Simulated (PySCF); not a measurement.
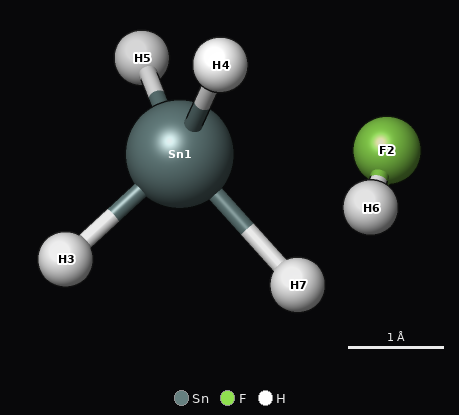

*The input geometry (ball-and-stick view, seen at a tilt; atoms are numbered from 1 in the order of the input). Sticks mark near contacts.*

# Geometry relaxation of SnH5F

The run: geometry relaxation of SnH5F. Method and program: RKS PBE0-D4/def2-TZVP, density fitting (PySCF 2.14.0).

The geometry is a transition state displaced along its imaginary mode. The reaction was set up to form Sn1–H7 and F2–H6 and to break Sn1–F2 and H6–H7 (atoms counted from 1 in the order of the input); sticks are drawn by distance alone.

Input file
```python
import json, numpy as np
from pyscf import gto, scf, dft, mp, cc
EV, BOHR = 27.211386245988, 0.529177210903
mol = gto.M(atom="""
Sn -0.469282 -0.372655 -0.237292
F 0.722894 1.496847 0.661022
H -0.260793 -1.479137 -1.447787
H -0.914270 -1.013686 1.281409
H -1.590958 0.845388 -0.741987
H 1.134420 0.824179 0.524615
H 1.377989 -0.300936 -0.040081
""", basis="def2-tzvp", ecp={"Sn": "def2-svp"}, charge=0, spin=0, max_memory=7225, verbose=0)
def mean_field(mol, dm=None):
    mf = dft.RKS(mol, xc="pbe0").density_fit()
    mf.conv_tol = 1e-9; mf.grids.level = 4
    mf.kernel(dm0=dm)
    if not mf.converged: mf = mf.newton().run(mf.mo_coeff, mf.mo_occ)
    assert mf.converged
    return mf
def d4(mol):
    from pyscf.dispersion.dftd4 import DFTD4Dispersion
    real = gto.M(atom=[(mol.atom_pure_symbol(i), mol.atom_coord(i)) for i in range(7)], unit='B', charge=mol.charge, spin=None, basis='def2-svp', verbose=0)
    r = DFTD4Dispersion(real, xc="pbe0", atm=True).get_dispersion(grad=True); return r["energy"], r["gradient"]
def energy_and_gradient(mol, dm=None):
    mf = mean_field(mol, dm); e, g = d4(mol)
    return mf, (mf.e_tot + e) * EV, (mf.nuc_grad_method().kernel()[:7] + g) * EV / BOHR
out = {}
# rational-function steps on a BFGS-updated Hessian; the first Hessian (eV/A^2) comes from GFN2-xTB
H = np.load("h0.npy"); x = mol.atom_coords(unit="A").ravel(); dm = old = None; trust = 0.2; steps = []
for it in range(90):
    mol.set_geom_(x.reshape(-1, 3), unit="A"); mf, e, g = energy_and_gradient(mol, dm); g = g.ravel(); dm = mf.make_rdm1()
    print(f"relax step {it + 1}: E = {e:.6f} eV, largest force component {abs(g).max():.4f} eV/A", flush=True); steps.append([e, x.reshape(-1, 3).tolist(), (-g).reshape(-1, 3).tolist()])
    if abs(g).max() < 0.008: out['converged'] = True; break
    if old is not None:
        s, z = x - old[0], g - old[1]
        if s @ z > 1e-8: H = H + np.outer(z, z) / (s @ z) - np.outer(H @ s, H @ s) / (s @ H @ s)
        trust = max(0.03, trust / 2) if e > old[2] + 1e-4 else min(0.35, trust * 1.3)
    w, V = np.linalg.eigh(H); w = np.maximum(abs(w), 0.08); f = V.T @ g; M = np.diag(np.append(w, 0.0)); M[-1, :-1] = M[:-1, -1] = f
    dx = V @ (-f / (w - np.linalg.eigvalsh(M)[0])); big = np.linalg.norm(dx.reshape(-1, 3), axis=1).max(); dx *= min(1, trust / big)
    old = (x, g, e); x = x + dx
out.update(energy=e, forces=steps[-1][2], positions=steps[-1][1], steps=steps)
out['s2'] = mf.spin_square()[0]; out['nelec'] = mol.nelec
print(f"Total energy {out['energy']:.6f} eV, <S^2> {out['s2']:.4f}")
json.dump(out, open("out.json", "w"), default=float)
```

Machine: 4 threads of INTEL XEON PLATINUM @ 2.10GHz, 23 GiB of memory available, shared host.

Launch command:
```bash
OMP_NUM_THREADS=4 python run.py
```

Output
```
relax step 1: E = -8625.843220 eV, largest force component 12.3803 eV/A
relax step 2: E = -8626.879511 eV, largest force component 6.3801 eV/A
relax step 3: E = -8627.023542 eV, largest force component 1.7657 eV/A
relax step 4: E = -8627.527570 eV, largest force component 0.9731 eV/A
relax step 5: E = -8627.473808 eV, largest force component 2.6412 eV/A
relax step 6: E = -8627.633788 eV, largest force component 0.4665 eV/A
relax step 7: E = -8627.653147 eV, largest force component 0.3918 eV/A
relax step 8: E = -8627.679884 eV, largest force component 0.2910 eV/A
relax step 9: E = -8627.684961 eV, largest force component 0.2527 eV/A
relax step 10: E = -8627.683859 eV, largest force component 0.2887 eV/A
relax step 11: E = -8627.688689 eV, largest force component 0.2381 eV/A
relax step 12: E = -8627.690117 eV, largest force component 0.1171 eV/A
relax step 13: E = -8627.691301 eV, largest force component 0.0598 eV/A
relax step 14: E = -8627.691766 eV, largest force component 0.0587 eV/A
relax step 15: E = -8627.692551 eV, largest force component 0.0545 eV/A
relax step 16: E = -8627.695058 eV, largest force component 0.1277 eV/A
relax step 17: E = -8627.697709 eV, largest force component 0.1280 eV/A
relax step 18: E = -8627.700360 eV, largest force component 0.0433 eV/A
relax step 19: E = -8627.701307 eV, largest force component 0.0517 eV/A
relax step 20: E = -8627.702157 eV, largest force component 0.0938 eV/A
relax step 21: E = -8627.703528 eV, largest force component 0.0854 eV/A
relax step 22: E = -8627.704377 eV, largest force component 0.0391 eV/A
relax step 23: E = -8627.704682 eV, largest force component 0.0841 eV/A
relax step 24: E = -8627.704753 eV, largest force component 0.0527 eV/A
relax step 25: E = -8627.705029 eV, largest force component 0.0203 eV/A
relax step 26: E = -8627.705225 eV, largest force component 0.0156 eV/A
relax step 27: E = -8627.705402 eV, largest force component 0.0108 eV/A
relax step 28: E = -8627.705524 eV, largest force component 0.0102 eV/A
relax step 29: E = -8627.705614 eV, largest force component 0.0085 eV/A
relax step 30: E = -8627.705674 eV, largest force component 0.0062 eV/A
```

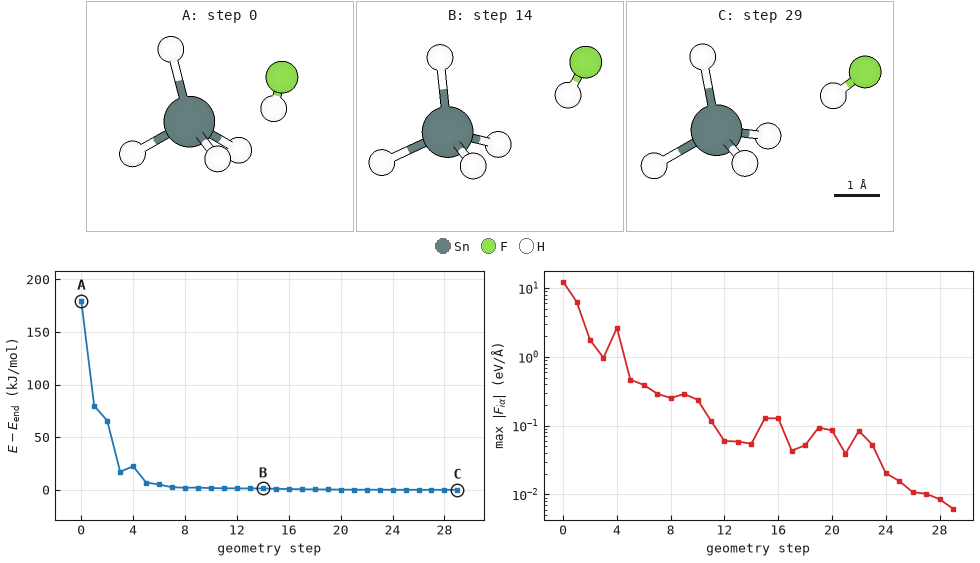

*Frames of the relaxation (ball-and-stick view, seen at a tilt) above the curves, on which the letters mark them (the first geometry is step 0 here and step 1 in the log).*

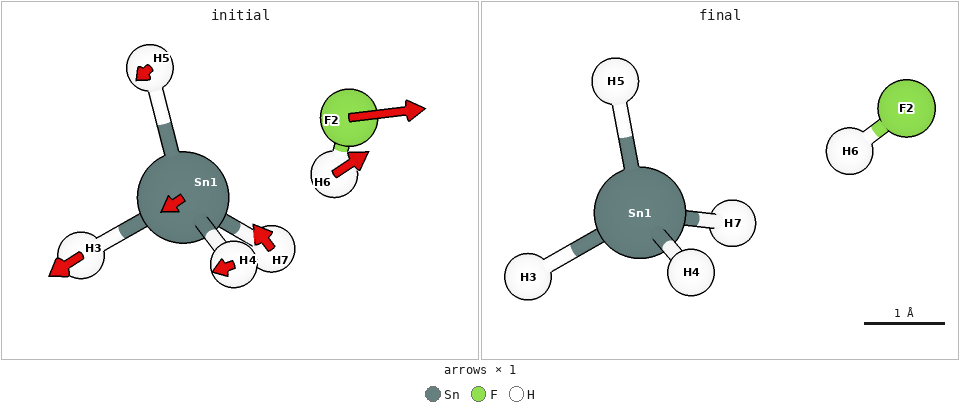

*Before (left) and after (right) the relaxation, at one scale (ball-and-stick view, seen at a tilt). The red arrows give the displacements, at true length.*

The largest move after the best rigid fit is that of F2, 1.00 Å. By element the largest moves are F 1.00 Å, H 0.56 Å, Sn 0.35 Å. Among the contacts that change: Sn1–H7 1.859 → 1.720 Å, F2–H6 0.800 → 0.928 Å, Sn1–H3 1.653 → 1.700 Å, Sn1–H5 1.731 → 1.699 Å. Among the angles that change: H5–Sn1–H7 130.4° → 108.4°, H3–Sn1–H7 88.7° → 106.9°, H4–Sn1–H7 100.3° → 108.2°. After 29 geometry steps the energy has fallen by 179.7 kJ/mol. The largest force component goes from 12 to 0.0062 eV/Å. (Atoms are counted from 1 in the order of the input.)

```
Total energy -8627.705674 eV, <S^2> 0.0000
```

Trajectory as extended XYZ (Å, eV, eV/Å), 14 of the 30 frames kept, from step=1 to step=30
```
7
Properties=species:S:1:pos:R:3:forces:R:3 step=1 energy=-8625.84322
Sn   -0.4693   -0.3727   -0.2373   -0.0686  -0.7319   0.0414
F     0.7229    1.4968    0.6610   -6.5628  12.3803   3.0318
H    -0.2608   -1.4791   -1.4478   -0.3357  -0.7775  -0.6939
H    -0.9143   -1.0137    1.2814   -0.0994  -0.0163  -0.1466
H    -1.5910    0.8454   -0.7420    0.5268  -0.1634   0.1275
H     1.1344    0.8242    0.5246    7.2675  -9.9161  -1.8696
H     1.3780   -0.3009   -0.0401   -0.7278  -0.7750  -0.4904
7
Properties=species:S:1:pos:R:3:forces:R:3 step=3 energy=-8627.02354
Sn   -0.5395   -0.5365   -0.2838    1.3069  -0.1511  -0.0915
F     0.7582    1.8005    0.8134    1.0479  -1.3059  -0.1250
H    -0.4176   -1.7008   -1.6249   -0.3043   0.4577   0.7970
H    -0.9930   -1.0840    1.3239    0.1445   0.0511  -0.7914
H    -1.5150    0.8492   -0.7292    0.5517  -0.5612   0.1064
H     1.2673    0.9772    0.6039   -0.9809   1.6126   0.2445
H     1.4394   -0.3053   -0.1033   -1.7657  -0.1030  -0.1399
7
Properties=species:S:1:pos:R:3:forces:R:3 step=5 energy=-8627.47381
Sn   -0.4558   -0.5900   -0.3102   -2.6412  -0.1521  -0.3703
F     0.9518    1.8994    0.8770    0.0313   0.3871   0.2357
H    -0.6469   -1.7780   -1.5240    0.0158   0.0506   0.0451
H    -1.0796   -1.1893    1.1720    0.0264   0.1005  -0.1794
H    -1.2320    0.8908   -0.7835    0.1957  -0.5305   0.1276
H     1.3667    1.0995    0.6702    0.1009  -0.0690  -0.0637
H     1.0962   -0.3319   -0.1012    2.2710   0.2134   0.2049
7
Properties=species:S:1:pos:R:3:forces:R:3 step=8 energy=-8627.67988
Sn   -0.5185   -0.6773   -0.3185   -0.2019   0.0998   0.0972
F     1.0434    2.0896    0.8908   -0.0468   0.2910   0.1340
H    -0.6333   -1.9317   -1.4493    0.0249  -0.1274  -0.0763
H    -1.1876   -1.1602    1.1758    0.0416   0.0362  -0.0812
H    -1.2770    0.7173   -0.9229   -0.0230  -0.0206   0.0173
H     1.4404    1.2791    0.7035    0.0473  -0.2067  -0.1020
H     1.1339   -0.3186   -0.0792    0.1580  -0.0724   0.0109
7
Properties=species:S:1:pos:R:3:forces:R:3 step=10 energy=-8627.68386
Sn   -0.5634   -0.6885   -0.3163    0.1197  -0.2618  -0.0878
F     1.1740    2.1540    0.8947    0.0433  -0.0068   0.0342
H    -0.7183   -1.9728   -1.4292    0.0107   0.0244   0.0559
H    -1.1762   -1.1190    1.1949   -0.0770  -0.0902   0.1839
H    -1.3518    0.6736   -0.8916   -0.1174   0.2887  -0.1380
H     1.5270    1.3281    0.6735   -0.0576   0.0054  -0.0400
H     1.1097   -0.3793   -0.1278    0.0781   0.0405  -0.0083
7
Properties=species:S:1:pos:R:3:forces:R:3 step=12 energy=-8627.69012
Sn   -0.5624   -0.6924   -0.3211    0.0417   0.1171  -0.1089
F     1.1608    2.1496    0.9167    0.0596  -0.0391   0.0296
H    -0.7015   -1.9708   -1.4332    0.0044  -0.0255  -0.0267
H    -1.2192   -1.1484    1.1713   -0.0382  -0.0087   0.0982
H    -1.3024    0.7159   -0.9276    0.0101  -0.0675   0.0246
H     1.5095    1.3202    0.6981   -0.0731   0.0393  -0.0344
H     1.1139   -0.3764   -0.1075   -0.0047  -0.0155   0.0176
7
Properties=species:S:1:pos:R:3:forces:R:3 step=14 energy=-8627.69177
Sn   -0.5597   -0.6947   -0.3254    0.0018   0.0014   0.0319
F     1.1643    2.1649    0.9101    0.0450  -0.0191   0.0305
H    -0.6876   -1.9914   -1.4198    0.0059  -0.0134  -0.0014
H    -1.2341   -1.1192    1.1785    0.0058   0.0050  -0.0180
H    -1.3055    0.6932   -0.9571    0.0035   0.0044  -0.0070
H     1.5054    1.3315    0.6971   -0.0587   0.0131  -0.0377
H     1.1140   -0.3841   -0.0888   -0.0033   0.0086   0.0016
7
Properties=species:S:1:pos:R:3:forces:R:3 step=17 energy=-8627.69771
Sn   -0.5197   -0.7152   -0.3429    0.0284   0.1280   0.0594
F     1.0834    2.2143    0.9815    0.0403  -0.0837  -0.0066
H    -0.5485   -2.0307   -1.4114    0.0116  -0.0797  -0.0499
H    -1.2780   -1.1191    1.1269    0.0201   0.0164  -0.0330
H    -1.2398    0.6502   -1.0591    0.0053  -0.0417   0.0251
H     1.3522    1.3714    0.7044   -0.0374   0.0567  -0.0039
H     1.1342   -0.3469   -0.0177   -0.0682   0.0039   0.0089
7
Properties=species:S:1:pos:R:3:forces:R:3 step=19 energy=-8627.70131
Sn   -0.4845   -0.7261   -0.3407    0.0175  -0.0360  -0.0361
F     1.0108    2.2384    0.9942   -0.0058   0.0346   0.0240
H    -0.4273   -2.0803   -1.3729    0.0044   0.0291   0.0237
H    -1.2500   -1.1193    1.1230   -0.0094  -0.0050   0.0190
H    -1.2509    0.5833   -1.1025   -0.0065   0.0014  -0.0102
H     1.2460    1.4014    0.6761    0.0236  -0.0517  -0.0264
H     1.1432   -0.2844    0.0075   -0.0237   0.0278   0.0060
7
Properties=species:S:1:pos:R:3:forces:R:3 step=21 energy=-8627.70353
Sn   -0.4693   -0.7368   -0.3461   -0.0343  -0.0854  -0.0602
F     0.9859    2.2540    1.0297   -0.0094   0.0645   0.0318
H    -0.3265   -2.1019   -1.3601    0.0017   0.0590   0.0504
H    -1.2265   -1.1479    1.1171   -0.0030  -0.0110   0.0177
H    -1.3089    0.5104   -1.1344    0.0056   0.0132  -0.0118
H     1.2098    1.4281    0.6753    0.0189  -0.0638  -0.0267
H     1.1245   -0.2014    0.0087    0.0207   0.0235  -0.0011
7
Properties=species:S:1:pos:R:3:forces:R:3 step=23 energy=-8627.70468
Sn   -0.4721   -0.7491   -0.3559   -0.0083  -0.0134  -0.0327
F     0.9937    2.2730    1.0711    0.0337  -0.0831  -0.0387
H    -0.2687   -2.1138   -1.3563   -0.0017   0.0371   0.0326
H    -1.2119   -1.1786    1.1127    0.0029  -0.0002  -0.0069
H    -1.3549    0.4617   -1.1599    0.0164  -0.0198   0.0128
H     1.2061    1.4543    0.6861   -0.0373   0.0841   0.0433
H     1.0993   -0.1415   -0.0049   -0.0054  -0.0049  -0.0103
7
Properties=species:S:1:pos:R:3:forces:R:3 step=26 energy=-8627.70522
Sn   -0.4645   -0.7540   -0.3632    0.0138   0.0083  -0.0058
F     0.9808    2.2810    1.0922    0.0105  -0.0122  -0.0062
H    -0.2327   -2.1234   -1.3463   -0.0021   0.0092   0.0061
H    -1.2067   -1.1810    1.1041    0.0004  -0.0006   0.0016
H    -1.3576    0.4381   -1.1808    0.0052  -0.0103   0.0014
H     1.1808    1.4656    0.6970   -0.0120   0.0121   0.0099
H     1.0970   -0.1200   -0.0107   -0.0156  -0.0067  -0.0070
7
Properties=species:S:1:pos:R:3:forces:R:3 step=28 energy=-8627.70552
Sn   -0.4585   -0.7587   -0.3695   -0.0076   0.0101  -0.0032
F     0.9783    2.2887    1.1136    0.0023  -0.0022  -0.0015
H    -0.2029   -2.1385   -1.3299   -0.0010  -0.0040  -0.0031
H    -1.2017   -1.1736    1.1009    0.0012   0.0012  -0.0006
H    -1.3644    0.4078   -1.2101    0.0060  -0.0102   0.0044
H     1.1599    1.4747    0.7075   -0.0014   0.0000   0.0033
H     1.0913   -0.0985   -0.0218    0.0007   0.0050   0.0006
7
Properties=species:S:1:pos:R:3:forces:R:3 step=30 energy=-8627.70567
Sn   -0.4577   -0.7618   -0.3746   -0.0062   0.0032   0.0010
F     0.9827    2.2914    1.1298    0.0000   0.0012   0.0014
H    -0.1860   -2.1501   -1.3180    0.0007  -0.0038  -0.0021
H    -1.1920   -1.1677    1.1028    0.0007   0.0014  -0.0012
H    -1.3807    0.3807   -1.2283    0.0006  -0.0024   0.0009
H     1.1525    1.4792    0.7151    0.0000  -0.0022  -0.0004
H     1.0829   -0.0753   -0.0390    0.0042   0.0025   0.0002
```

Summary

| quantity | value |
| --- | --- |
| outcome | converged |
| total energy | −8627.7057 eV |
| largest force (length of the vector) at the end | 0.007 eV/Å |
| wall time | 1.9 min (CPU time 6.4 min) |
| peak memory | 1.1 GiB |

Hardware used: 4 threads of Intel Xeon Platinum 8581C. The machine was shared with other jobs.
